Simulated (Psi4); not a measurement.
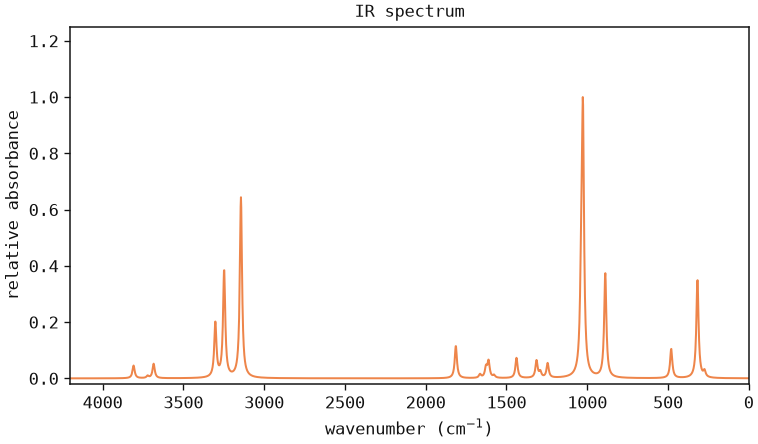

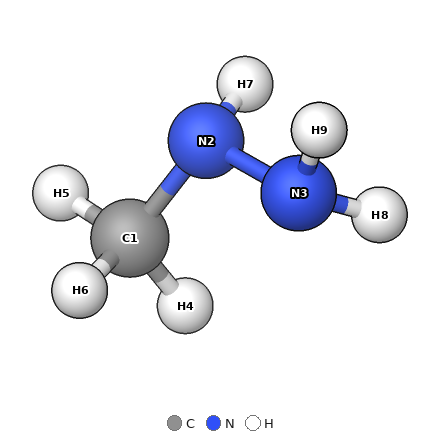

Infrared spectrum of CH₆N₂, SMILES CNN. Unscaled harmonic wavenumbers and double-harmonic intensities, HF/pcseg-1 with Psi4, at a geometry relaxed at this level, isolated molecule. Lorentzian lines of 16 cm⁻¹ full width. Close modes add up in the curve.

Question: Which is the highest mode?

Answer: 3808.4 cm⁻¹ (6.5 km/mol).

Question: Which lines are the most intense?

Answer: 1026.7 cm⁻¹ (129.5 km/mol), 3143.8 cm⁻¹ (92.8 km/mol) and 3247.9 cm⁻¹ (55.2 km/mol).

Question: List the modes.

Answer:
| cm⁻¹ | km/mol |
| --- | --- |
| 274.0 | 3.1 |
| 317.8 | 50.7 |
| 480.2 | 15.1 |
| 888.5 | 53.6 |
| 1026.7 | 129.5 |
| 1037.2 | 40.0 |
| 1245.2 | 7.5 |
| 1290.6 | 2.9 |
| 1313.9 | 8.8 |
| 1437.9 | 10.4 |
| 1576.8 | 1.3 |
| 1610.8 | 8.5 |
| 1626.9 | 5.2 |
| 1663.7 | 1.8 |
| 1813.5 | 16.7 |
| 3143.8 | 92.8 |
| 3247.9 | 55.2 |
| 3302.3 | 27.8 |
| 3684.2 | 7.4 |
| 3721.5 | 1.1 |
| 3808.4 | 6.5 |

Known limits of this run: double-zeta basis; Hartree-Fock puts harmonic wavenumbers well above measured bands, often by about a tenth and by far more where static correlation matters.

The Psi4 run behind this (9 atoms in its input) took 37 s (wall time) on one thread of AMD EPYC 7R43 (Zen 3). Command: `psi4 -n 1 ch6n2.inp ch6n2.out`. The host was shared with other jobs.
